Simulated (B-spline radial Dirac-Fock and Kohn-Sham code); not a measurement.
The ion U⁺ ([Rn] 5f2 7s2 7p1), which is not the ground configuration. The calculation used the impulse approximation on the Dirac–Fock momentum density (average of configuration) (a B-spline radial atomic code).

A figure with this caption is to be made: «The total Compton profile J(pz).» What will it show?

J(0) = 13.4 a.u.⁻¹; the profile falls to half at pz ≈ 1.3 a.u. and is 5.26 at 2 a.u. and 2.95 at 4 a.u. Its area over all pz is the number of electrons, 91.

The computed plot:

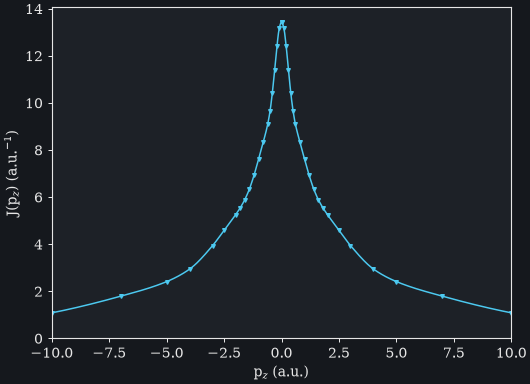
